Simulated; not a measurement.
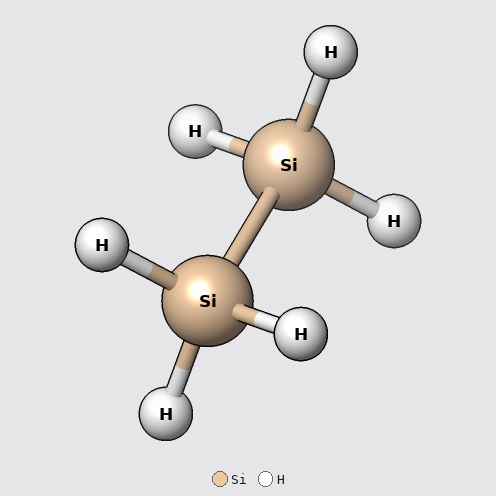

The computed structure is the end point of a PBE0-D4/def2-TZVP optimisation. Properties computed with RKS PBE0-D4/def2-TZVP.

Computed properties:

The species is Si₂H₆.
- harmonic zero-point energy: 127.9 kJ/mol
- dispersion correction: −10.6 kJ/mol

Cost: the PBE0-D4/def2-TZVP vibrational analysis behind this (8 atoms in its input) needed 28 s of wall time on 4 threads of Arm Neoverse V1. The host was shared with other jobs. The program was a development build.
